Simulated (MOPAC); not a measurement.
# C2H4GaNS2 (SMILES S=C[NH][Ga]1[CH2][S]1): PM7-(8 orbitals) (active occupied 6, ci PECI, root 1)

Aim: the electrostatic solvation energy at fixed shape (COSMO, chloroform) of C2H4GaNS2 at PM7-(8 orbitals) (active occupied 6, ci PECI, root 1), from 2 runs. 

The calculation is run with MOPAC 23.2.5.

6 further runs of the same task are left out: 4 that didn't finish, 2 set aside as unsound or not needed.

**1. The system as given**

C2H4GaNS2 has 10 atoms, charge 0, and is taken as a singlet. SMILES: `S=C[NH][Ga]1[CH2][S]1`. The shape comes from a force field and isn't a relaxed structure. This is one conformer, not always the lowest.

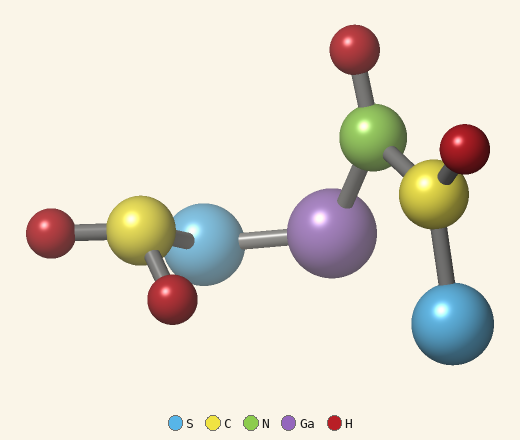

The structure, seen from a chosen angle (sulfur blue, carbon yellow, nitrogen green, gallium purple, hydrogen red).

**2. The energy at PM7-(8 orbitals) (active occupied 6, ci PECI, root 1)**

Contents of job.mop:

```
PL C.I.=(8,6) SINGLET PECI MECI 1SCF PM7- AUX(PRECISION=6) T=10M THREADS=1
PM7- energy
S=C[NH][Ga]1[CH2][S]1
S
C 1 r2
N 2 r3 1 a3
Ga 3 r4 2 a4 1 d4
C 4 r5 3 a5 2 d5
S 4 r6 3 a6 2 d6
H 2 r7 3 a7 4 d7
H 3 r8 2 a8 7 d8
H 5 r9 6 a9 4 d9
H 5 r10 9 a10 6 d10

r2 1.566873
r3 1.420025
a3 118.626720
r4 1.646851
a4 106.796720
d4 2.869470
r5 2.509478
a5 89.356820
d5 100.447650
r6 1.638552
a6 124.491190
d6 131.616550
r7 1.096842
a7 120.756870
d7 -175.308490
r8 1.077681
a8 118.247860
d8 -3.083730
r9 1.070550
a9 112.772790
d9 179.089600
r10 1.128756
a10 109.207680
d10 -121.886150
```

Started as:

```bash
mopac job.mop
```

job.out:

```text
MOPAC v23.2.5
PM7- CALCULATION RESULTS

 *  PM7        - The PM7 Hamiltonian to be used
 *  SINGLET    - SPIN STATE DEFINED AS A SINGLET
 *  C.I.=(N,M) - 6 DOUBLY FILLED LEVELS USED IN A C.I. INVOLVING 8 M.O.'S
 *  1SCF       - DO 1 SCF AND THEN STOP
 *  PECI       - SINGLE AND PAIRED ELECTRON EXCITATIONS ONLY
 *  THREADS=1  - MULTI-THREADING NOT USED
 *  AUX        - OUTPUT AUXILIARY INFORMATION
 *  MECI       - M.E.C.I. WORKING TO BE PRINTED
 *  PL         - MONITOR CONVERGENCE IN DENSITY MATRIX
PL C.I.=(8,6) SINGLET PECI MECI 1SCF PM7- AUX(PRECISION=6) T=10M THREADS=1 SYMMETRY
 PM7- energy
 S=C[NH][Ga]1[CH2][S]1
  ATOM    CHEMICAL      BOND LENGTH      BOND ANGLE     TWIST ANGLE
 NUMBER    SYMBOL       (ANGSTROMS)      (DEGREES)       (DEGREES)
   (I)                     NA:I           NB:NA:I       NC:NB:NA:I       NA    NB    NC
     1       S          0.00000000       0.0000000       0.0000000        0     0     0
     2       C          1.56687300  *    0.0000000       0.0000000        1     0     0
     3       N          1.42002500  *  118.6267200  *    0.0000000        2     1     0
     4      Ga          1.64685100  *  106.7967200  *    2.8694700  *     3     2     1
     5       C          2.50947800  *   89.3568200  *  100.4476500  *     4     3     2
     6       S          1.63855200  *  124.4911900  *  131.6165500  *     4     3     2
     7       H          1.09684200  *  120.7568700  * -175.3084900  *     2     3     4
     8       H          1.07768100  *  118.2478600  *   -3.0837300  *     3     2     7
     9       H          1.07055000  *  112.7727900  *  179.0896000  *     5     6     4
    10       H          1.12875600  *  109.2076800  * -121.8861500  *     5     9     6

          CARTESIAN COORDINATES

    NO.       ATOM           X           Y           Z

     1         S          0.0000      0.0000      0.0000
     2         C          1.5669      0.0000      0.0000
     3         N          2.2472      1.2464      0.0000
     4        Ga          1.0931      2.4186      0.0789
     5         C          1.5452      2.6588      2.5356
     6         S          1.1258      3.6844      1.1188
     7         H          2.1251     -0.9437      0.0300
     8         H          3.3218      1.2410      0.0812
     9         H          1.6621      3.2247      3.4368
    10         H          0.7414      1.8810      2.6872

           Empirical Formula: C2 H4 N S2 Ga  =    10 atoms

      MOLECULAR POINT GROUP   :   C1

 SINGLET STATE CALCULATION

      RHF CALCULATION, NO. OF DOUBLY OCCUPIED LEVELS = 16

 ITERATION   1 PLS= 0.100E+01 0.000E+00 ENERGY     4707.548086 DELTAE 4607.5480863
 ITERATION   2 PLS= 0.119E+01 0.000E+00 ENERGY      383.897927 DELTAE-4323.6501589
 ITERATION   3 PLS= 0.805E-01 0.000E+00 ENERGY      353.002978 DELTAE  -30.8949495
 ITERATION   4 PLS= 0.442E-01 0.000E+00 ENERGY      297.092655 DELTAE  -55.9103234
 ITERATION   5 PLS= 0.169E-01 0.000E+00 ENERGY      326.539536 DELTAE   29.4468814
 ITERATION   6 PLS= 0.391E-01 0.000E+00 ENERGY      322.478723 DELTAE   -4.0608133
 ITERATION   7 PLS= 0.287E-01 0.000E+00 ENERGY      310.125498 DELTAE  -12.3532251
 ITERATION   8 PLS= 0.725E-02 0.000E+00 ENERGY      318.647822 DELTAE    8.5223244
 ITERATION   9 PLS= 0.475E-02 0.000E+00 ENERGY      318.431694 DELTAE   -0.2161277
 ITERATION  10 PLS= 0.397E-02 0.000E+00 ENERGY      318.043602 DELTAE   -0.3880919
 ITERATION  11 PLS= 0.388E-02 0.000E+00 ENERGY      318.170571 DELTAE    0.1269686
 ITERATION  12 PLS= 0.295E-02 0.000E+00 ENERGY      318.134756 DELTAE   -0.0358152
 ITERATION  13 PLS= 0.251E-02 0.000E+00 ENERGY      317.373674 DELTAE   -0.7610813
 ITERATION  14 PLS= 0.124E-02 0.000E+00 ENERGY      318.011927 DELTAE    0.6382525
 ITERATION  15 PLS= 0.881E-03 0.000E+00 ENERGY      318.008950 DELTAE   -0.0029766
 ITERATION  16 PLS= 0.818E-03 0.000E+00 ENERGY      317.993543 DELTAE   -0.0154072
 ITERATION  17 PLS= 0.518E-03 0.000E+00 ENERGY      318.001102 DELTAE    0.0075588
 ITERATION  18 PLS= 0.494E-03 0.000E+00 ENERGY      318.000075 DELTAE   -0.0010267
 ITERATION  19 PLS= 0.461E-03 0.000E+00 ENERGY      317.999203 DELTAE   -0.0008717
 ITERATION  20 PLS= 0.427E-03 0.000E+00 ENERGY      317.998462 DELTAE   -0.0007412
 ITERATION  21 PLS= 0.395E-03 0.000E+00 ENERGY      317.997832 DELTAE   -0.0006304
 ITERATION  22 PLS= 0.365E-03 0.000E+00 ENERGY      317.997296 DELTAE   -0.0005363
 ITERATION  23 PLS= 0.337E-03 0.000E+00 ENERGY      317.996839 DELTAE   -0.0004562
 ITERATION  24 PLS= 0.311E-03 0.000E+00 ENERGY      317.996451 DELTAE   -0.0003881
 ITERATION  25 PLS= 0.288E-03 0.000E+00 ENERGY      317.996121 DELTAE   -0.0003302
 ITERATION  26 PLS= 0.266E-03 0.000E+00 ENERGY      317.995840 DELTAE   -0.0002809
 ITERATION  27 PLS= 0.245E-03 0.000E+00 ENERGY      317.995601 DELTAE   -0.0002389
 ITERATION  28 PLS= 0.227E-03 0.000E+00 ENERGY      317.995398 DELTAE   -0.0002032
 ITERATION  29 PLS= 0.209E-03 0.000E+00 ENERGY      317.995225 DELTAE   -0.0001729
 ITERATION  30 PLS= 0.193E-03 0.000E+00 ENERGY      317.995078 DELTAE   -0.0001470
 ITERATION  31 PLS= 0.178E-03 0.000E+00 ENERGY      317.994953 DELTAE   -0.0001250
 ITERATION  32 PLS= 0.165E-03 0.000E+00 ENERGY      317.994847 DELTAE   -0.0001063
                           AFTER MECI, ENERGY     316.7400754

 -------------------------------------------------------------------------------
 PL C.I.=(8,6) SINGLET PECI MECI 1SCF PM7- AUX(PRECISION=6) T=10M THREADS=1 SYMMETRY
 PM7- energy
 S=C[NH][Ga]1[CH2][S]1

     1SCF WAS SPECIFIED, SO BFGS WAS NOT USED
     SCF FIELD WAS ACHIEVED

                              PM7- CALCULATION

          FINAL HEAT OF FORMATION =        316.74008 KCAL/MOL =    1325.24048 KJ/MOL

          COSMO AREA              =        146.07 SQUARE ANGSTROMS
          COSMO VOLUME            =        143.03 CUBIC ANGSTROMS

          IONIZATION POTENTIAL    =          7.422697 EV          STATE:   1 SINGLET A
          HOMO LUMO ENERGIES (EV) =         -7.423 -1.744
          NO. OF FILLED LEVELS    =         16
          MOLECULAR WEIGHT        =        175.9153         POINT GROUP:  C1

          MOLECULAR DIMENSIONS (Angstroms)

            Atom       Atom       Distance
            H     9    H     7     5.40339
            H     8    S     1     3.47232
            H    10   Ga     4     2.25718

          SCF CALCULATIONS        =          1

          WALL-CLOCK TIME         =      0.031 SECONDS
          COMPUTATION TIME        =      0.031 SECONDS

  ATOM    CHEMICAL      BOND LENGTH      BOND ANGLE     TWIST ANGLE
 NUMBER    SYMBOL       (ANGSTROMS)      (DEGREES)       (DEGREES)
   (I)                     NA:I           NB:NA:I       NC:NB:NA:I       NA    NB    NC
     1       S          0.00000000       0.0000000       0.0000000        0     0     0
     2       C          1.56687300  *    0.0000000       0.0000000        1     0     0
     3       N          1.42002500  *  118.6267200  *    0.0000000        2     1     0
     4      Ga          1.64685100  *  106.7967200  *    2.8694700  *     3     2     1
     5       C          2.50947800  *   89.3568200  *  100.4476500  *     4     3     2
     6       S          1.63855200  *  124.4911900  *  131.6165500  *     4     3     2
     7       H          1.09684200  *  120.7568700  * -175.3084900  *     2     3     4
     8       H          1.07768100  *  118.2478600  *   -3.0837300  *     3     2     7
     9       H          1.07055000  *  112.7727900  *  179.0896000  *     5     6     4
    10       H          1.12875600  *  109.2076800  * -121.8861500  *     5     9     6

                             CARTESIAN COORDINATES

   1    S        0.000000000     0.000000000     0.000000000
   2    C        1.566873000     0.000000000     0.000000000
   3    N        2.247208760     1.246440634     0.000000000
   4   Ga        1.093082245     2.418567335     0.078925294
   5    C        1.545239779     2.658780639     2.535616355
   6    S        1.125796398     3.684438007     1.118806961
   7    H        2.125063076    -0.943709735     0.029969103
   8    H        3.321813597     1.240980858     0.081184807
   9    H        1.662104119     3.224728137     3.436795281
  10    H        0.741376628     1.881009200     2.687160838

           Empirical Formula: C2 H4 N S2 Ga  =    10 atoms

      MOLECULAR POINT GROUP   :   C1

                  EIGENVALUES
 -38.10226 -29.40979 -28.40235 -21.05613 -19.88994 -18.78144 -15.92501 -14.10545
 -13.62143 -13.03370 -12.39997 -10.87447 -10.36501  -9.91691  -9.30701  -7.42270
  -1.74446  -1.09056  -0.67339  -0.44086  -0.11619   0.12503   0.17679   0.38630
   0.93906   1.15065   1.36649   1.45424   1.89502   1.92154   2.25702   2.32725
   3.40048   4.02310   4.10506   5.20127   6.64000   7.78262

              NET ATOMIC CHARGES AND DIPOLE CONTRIBUTIONS

  ATOM NO.   TYPE          CHARGE      No. of ELECS.   s-Pop       p-Pop       d-Pop
    1          S          -0.204263        6.2043     1.92324     4.14926     0.13177
    2          C           0.096486        3.9035     1.13056     2.77296
    3          N          -0.616225        5.6162     1.59591     4.02031
    4         Ga           0.669766        2.3302     1.00772     1.32252
    5          C          -0.659611        4.6596     1.13101     3.52860
    6          S          -0.087577        6.0876     1.80184     3.94410     0.34164
    7          H           0.173713        0.8263     0.82629
    8          H           0.332480        0.6675     0.66752
    9          H           0.160835        0.8392     0.83916
   10          H           0.134395        0.8656     0.86560
 DIPOLE           X         Y         Z       TOTAL
 POINT-CHG.     1.062    -0.982    -3.706     3.978
 HYBRID         0.001    -1.086     0.015     1.086
 SUM            1.063    -2.068    -3.691     4.363

          ATOMIC ORBITAL ELECTRON POPULATIONS

     Atom    s        px        py        pz      x^2-y^2     xz        z^2       yz        xy
    1  S   1.92324   0.92577   1.76436   1.45913   0.07226   0.03514   0.01751   0.00030   0.00656
    2  C   1.13056   1.00374   0.95312   0.81610
    3  N   1.59591   1.23131   1.18750   1.60151
    4 Ga   1.00772   0.46834   0.52535   0.32883
    5  C   1.13101   1.44975   1.16622   0.91263
    6  S   1.80184   1.53460   1.30103   1.10846   0.00651   0.07415   0.21224   0.03336   0.01538
    7  H   0.82629
    8  H   0.66752
    9  H   0.83916
   10  H   0.86560

          MULTI-ELECTRON CONFIGURATION INTERACTION CALCULATION

          COMPONENT OF SPIN  =  0.0

           NO OF CONFIGURATIONS CONSIDERED = 37

 CONFIGURATIONS CONSIDERED IN C.I.
 M.O. NUMBER :        11  12  13  14  15  16  17  18
          ENERGY

              1        1   1   1   1   1   1   0   0
          0.0000       1   1   1   1   1   1   0   0

              2        1   1   1   1   1   1   0   0
          1.5543       1   1   1   1   1   0   1   0

              3        1   1   1   1   1   1   0   0
          2.5384       1   1   1   1   1   0   0   1

              4        1   1   1   1   1   1   0   0
          2.6422       1   1   1   1   0   1   1   0

              5        1   1   1   1   1   1   0   0
          3.2199       1   1   1   1   0   1   0   1

              6        1   1   1   1   1   1   0   0
          2.6675       1   1   1   0   1   1   1   0

              7        1   1   1   1   1   1   0   0
          2.9841       1   1   1   0   1   1   0   1

              8        1   1   1   1   1   1   0   0
          3.8848       1   1   0   1   1   1   1   0

              9        1   1   1   1   1   1   0   0
          4.6393       1   1   0   1   1   1   0   1

             10        1   1   1   1   1   1   0   0
          4.5559       1   0   1   1   1   1   1   0

             11        1   1   1   1   1   1   0   0
          5.3323       1   0   1   1   1   1   0   1

             12        1   1   1   1   1   1   0   0
          6.5228       0   1   1   1   1   1   1   0

             13        1   1   1   1   1   1   0   0
          7.4947       0   1   1   1   1   1   0   1

             14        1   1   1   1   1   0   1   0
          1.5543       1   1   1   1   1   1   0   0

             15        1   1   1   1   1   0   1   0
          9.1188       1   1   1   1   1   0   1   0

             16        1   1   1   1   1   0   0   1
          2.5384       1   1   1   1   1   1   0   0

             17        1   1   1   1   1   0   0   1
         16.2717       1   1   1   1   1   0   0   1

             18        1   1   1   1   0   1   1   0
          2.6422       1   1   1   1   1   1   0   0

             19        1   1   1   1   0   1   1   0
          7.4042       1   1   1   1   0   1   1   0

             20        1   1   1   1   0   1   0   1
          3.2199       1   1   1   1   1   1   0   0

             21        1   1   1   1   0   1   0   1
         12.4425       1   1   1   1   0   1   0   1

             22        1   1   1   0   1   1   1   0
          2.6675       1   1   1   1   1   1   0   0

             23        1   1   1   0   1   1   1   0
          6.2077       1   1   1   0   1   1   1   0

             24        1   1   1   0   1   1   0   1
          2.9841       1   1   1   1   1   1   0   0

             25        1   1   1   0   1   1   0   1
         11.3372       1   1   1   0   1   1   0   1

             26        1   1   0   1   1   1   1   0
          3.8848       1   1   1   1   1   1   0   0

             27        1   1   0   1   1   1   1   0
         10.2895       1   1   0   1   1   1   1   0

             28        1   1   0   1   1   1   0   1
          4.6393       1   1   1   1   1   1   0   0

             29        1   1   0   1   1   1   0   1
         16.2392       1   1   0   1   1   1   0   1

             30        1   0   1   1   1   1   1   0
          4.5559       1   1   1   1   1   1   0   0

             31        1   0   1   1   1   1   1   0
         12.1586       1   0   1   1   1   1   1   0

             32        1   0   1   1   1   1   0   1
          5.3323       1   1   1   1   1   1   0   0

             33        1   0   1   1   1   1   0   1
         18.1890       1   0   1   1   1   1   0   1

             34        0   1   1   1   1   1   1   0
          6.5228       1   1   1   1   1   1   0   0

             35        0   1   1   1   1   1   1   0
         18.3653       0   1   1   1   1   1   1   0

             36        0   1   1   1   1   1   0   1
          7.4947       1   1   1   1   1   1   0   0

             37        0   1   1   1   1   1   0   1
         25.3757       0   1   1   1   1   1   0   1

  STATE       ENERGY (EV)        Q.N.  SPIN   SYMMETRY              POLARIZATION
         ABSOLUTE     RELATIVE                                X           Y           Z

    1+   -0.054408    0.000000     1+  SINGLET     A
    2     1.332047    1.386455     1   TRIPLET     A
    3     1.464477    1.518885     2   SINGLET     A         0.0449      0.0892      0.2002
    4     1.962536    2.016944     2   TRIPLET     A
    5     2.068614    2.123022     3   TRIPLET     A
    6     2.107639    2.162047     4   TRIPLET     A
    7     2.187384    2.241792     3   SINGLET     A         0.0001      0.0015      0.0126
    8     2.374457    2.428865     4   SINGLET     A         0.0003      0.0941      0.0103
    9     2.443977    2.498385     5   TRIPLET     A
   10     2.599008    2.653416     5   SINGLET     A         0.0353      0.0522      0.0016
   11     2.792987    2.847395     6   TRIPLET     A
   12     2.885289    2.939697     6   SINGLET     A         0.0127      0.0352      0.0143
   13     3.248134    3.302542     7   SINGLET     A         0.8854      0.3302      0.0000
   14     4.128512    4.182920     7   TRIPLET     A
   15     4.170570    4.224978     8   SINGLET     A         0.0010      0.0260      0.0251
   16     4.855175    4.909583     8   TRIPLET     A
   17     4.912368    4.966776     9   SINGLET     A         0.0003      0.0022      0.0091
   18     5.103753    5.158161     9   TRIPLET     A
   19     5.152477    5.206885    10   SINGLET     A         0.0048      0.0171      0.0086
   20     5.875773    5.930181    10   TRIPLET     A
   21     5.899895    5.954303    11   SINGLET     A         0.0042      0.0015      0.0024
   22     6.122541    6.176949    12   SINGLET     A         0.0015      0.0081      0.0153
   23     6.443229    6.497637    11   TRIPLET     A
   24     6.705537    6.759945    13   SINGLET     A         0.0022      0.0387      0.0717
   25     7.135636    7.190044    14   SINGLET     A         0.0001      0.0000      0.0001
   26     7.545008    7.599416    12   TRIPLET     A
   27     7.561290    7.615699    15   SINGLET     A         0.0019      0.0000      0.0094
   28     9.128872    9.183280    16   SINGLET     A         0.0009      0.0014      0.0067
   29    10.421679   10.476087    17   SINGLET     A         0.0000      0.0002      0.0012
   30    11.315721   11.370130    18   SINGLET     A         0.0001      0.0000      0.0000
   31    12.256484   12.310893    19   SINGLET     A         0.0000      0.0001      0.0001
   32    12.545094   12.599502    20   SINGLET     A         0.0000      0.0001      0.0004
   33    15.790572   15.844980    21   SINGLET     A
   34    16.601934   16.656342    22   SINGLET     A
   35    18.428746   18.483154    23   SINGLET     A         0.0000      0.0003      0.0004
   36    18.564985   18.619393    24   SINGLET     A
   37    25.393993   25.448401    25   SINGLET     A
           The "+" symbol indicates the root used.

 *                    *
 * JOB ENDED NORMALLY *
 *                    *

 TOTAL JOB TIME:             0.04 SECONDS

 == MOPAC DONE ==
```

Wall time 0.06 s (1 thread of Arm Neoverse N1, shared host).

The roots found:

| excited state | energy (eV) | label |
| --- | --- | --- |
| 1 | 1.386 | triplet |
| 2 | 1.519 | singlet |
| 3 | 2.017 | triplet |
| 4 | 2.123 | triplet |
| 5 | 2.162 | triplet |
| 6 | 2.242 | singlet |
| 7 | 2.429 | singlet |
| 8 | 2.498 | triplet |
| 9 | 2.653 | singlet |
| 10 | 2.847 | triplet |
| 11 | 2.940 | singlet |
| 12 | 3.303 | singlet |
| 13 | 4.183 | triplet |
| 14 | 4.225 | singlet |
| 15 | 4.910 | triplet |
| 16 | 4.967 | singlet |
| 17 | 5.158 | triplet |
| 18 | 5.207 | singlet |
| 19 | 5.930 | triplet |
| 20 | 5.954 | singlet |

(Continued in part 2 of 2.)
